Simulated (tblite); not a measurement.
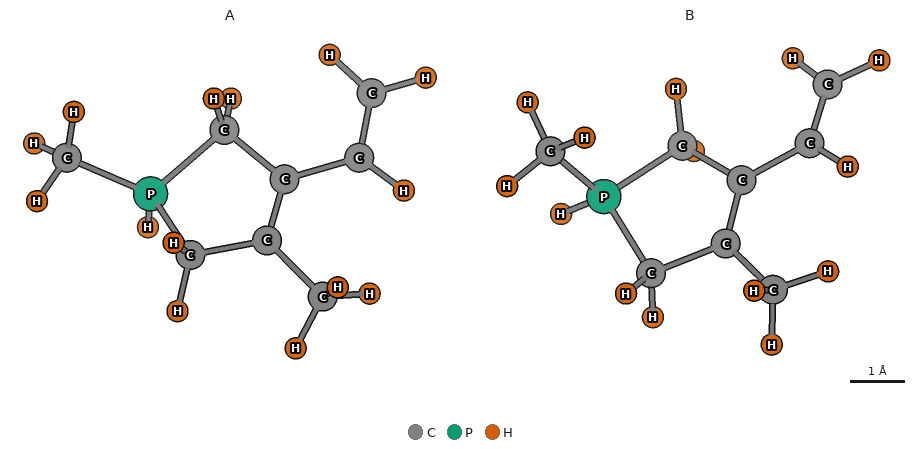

Two geometries of C8H14P (charge +1), drawn at one scale. One is the start of a relaxation, the other its converged end. The picture is a ball-and-stick view, seen from a free direction.

All numbers below come from tblite 0.8.0, GFN2-xTB geometry optimisation, gas phase. 

**Which one is relaxed?**

Structure B is the relaxed one. The largest move after the best rigid fit is that of an H atom, 1.47 Å. By element the largest moves are H 1.47 Å, C 0.77 Å, P 0.17 Å. Some distances before and after: C–C 1.292 → 1.343 Å, C–C 1.475 → 1.522 Å, C–H 1.119 → 1.090 Å, C–H 1.052 → 1.080 Å. Bond angles that change, for instance: C–C–H 124.1° → 115.6°, H–C–H 115.1° → 108.2°, C–C–C 118.7° → 125.4°. Groups turn about C–P by about 55°, C–P by about 50°, C–C by about 40°. Over 195 geometry steps the energy falls by 0.605 eV.
